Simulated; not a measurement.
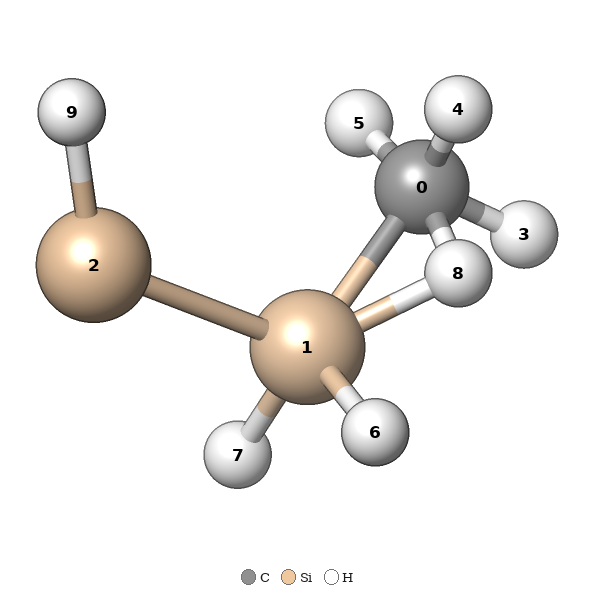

The picture shows the input geometry. Atoms are numbered from 0, in the order of the input.

The calculation was set up as follows.

```yaml
crystal:
  periodic: [false, false, false]
  atoms:
    - {symbol: C, position_ang: [-1.144021, 0.774061, -0.874715]}
    - {symbol: Si, position_ang: [-0.315686, -0.708006, -0.139577]}
    - {symbol: Si, position_ang: [1.553390, -0.149013, 1.184739]}
    - {symbol: H, position_ang: [-1.931880, 0.423185, -1.547675]}
    - {symbol: H, position_ang: [-0.446550, 1.379276, -1.456162]}
    - {symbol: H, position_ang: [-1.607437, 1.394979, -0.106282]}
    - {symbol: H, position_ang: [0.480727, -1.551251, -1.079922]}
    - {symbol: H, position_ang: [-1.101147, -1.562015, 0.781250]}
    - {symbol: H, position_ang: [-0.702552, -0.038252, -1.393227]}
    - {symbol: H, position_ang: [2.318775, 1.119710, 1.136678]}
basis:
  gaussian: {orbitals: def2-SVP}
total_charge: 1
hamiltonian: {xc: pbe, dispersion: d4}
relax: {f_tol: 0.03, max_steps: 250}
```

Command:

```sh
dft run in.yaml --threads 2 --pin off --events-out ev --progress --plain --max-ram 4352MiB
```

Result (its end):

```
mean field -16880.41587436 eV, -620.3438414260 hartree, gradient 1.4e-5 eV, S^2 0.000000; 1 other end points of the search recorded, 0 dependent functions left out
the calculation of the forces begins
reference -16880.41590987 eV, -620.3438427310 hartree; 20, 20 occupied and 65, 65 virtual orbitals, 956 factors
Total energy: -16880.58755963 eV, -620.3501507433 hartree
Atom 0 at    -1.141190     0.846688    -1.112524 Å, force    -0.010559     0.027025     0.011994 eV/Å
Atom 1 at     0.053064    -0.933709     0.122925 Å, force    -0.027647    -0.029063     0.002032 eV/Å
Atom 2 at     1.864543    -0.162999     1.493929 Å, force     0.019727     0.014800     0.007368 eV/Å
Atom 3 at    -2.163936     0.931724    -1.538280 Å, force     0.012059    -0.003020    -0.002175 eV/Å
Atom 4 at    -0.446044     1.604673    -1.514295 Å, force    -0.004567     0.000179     0.009125 eV/Å
Atom 5 at    -1.262712     0.979098    -0.015965 Å, force     0.003706    -0.005823    -0.014745 eV/Å
Atom 6 at     0.478171    -1.802318    -1.034427 Å, force     0.007035    -0.005180     0.000998 eV/Å
Atom 7 at    -1.216726    -1.475186     0.717644 Å, force     0.011969     0.012509    -0.003696 eV/Å
Atom 8 at    -0.822922    -0.159665    -1.515063 Å, force    -0.000678    -0.002289    -0.005157 eV/Å
Atom 9 at     1.761371     1.254366     0.901164 Å, force    -0.011044    -0.009137    -0.005744 eV/Å
Dipole moment:    -0.181434     0.140665    -0.157005 e Å
```

Time and hardware: the calculation behind this (10 atoms in its input) took 25 s (wall time) on 2 threads of Intel Xeon Platinum 8175M. The host was shared, so the time is rough. The program was a development build.
